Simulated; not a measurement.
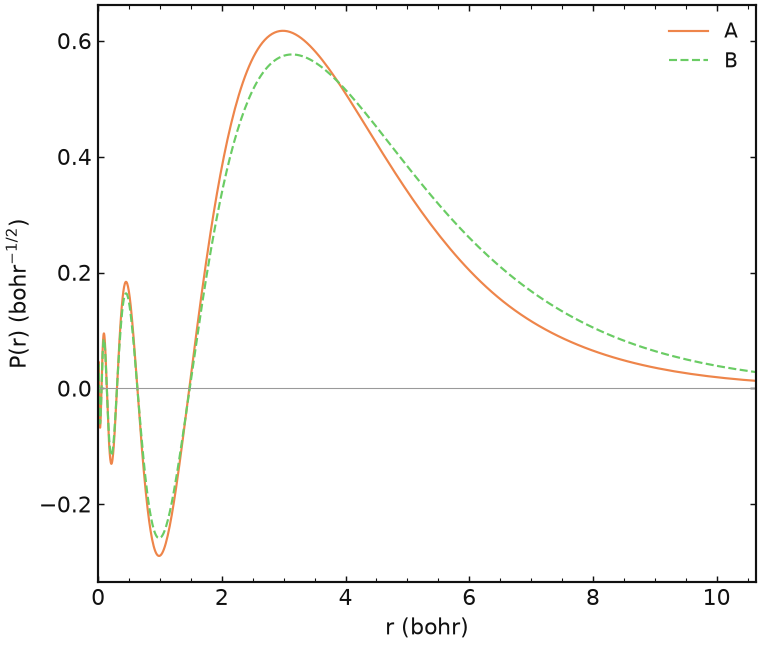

A free Md atom was computed in two configurations: [Rn] 5f13 6d1 7s1 (open shells shared over both j by 2j + 1); [Rn] 5f13 7s1 7d1 (open shells shared over both j by 2j + 1). Method: Dirac Kohn-Sham, PBE, spin-unpolarised, spherical densities, point nucleus; computed with the in-house radial solver.

The plot shows P(r) = r R(r) of the 7s orbital in both runs (large components where relativistic).

Assign A and B.

Answer. A is [Rn] 5f13 7s1 7d1 (open shells shared over both j by 2j + 1) (⟨r⟩ = 3.48 bohr, eigenvalue −7.23 eV); B is [Rn] 5f13 6d1 7s1 (open shells shared over both j by 2j + 1) (⟨r⟩ = 3.80 bohr, eigenvalue −4.40 eV). The orbital is smaller where the other electrons screen the nucleus less.

Of two timed runs behind this, the shorter took 0.29 s of wall time and the longer 0.3 s, on one thread (processor not recorded).
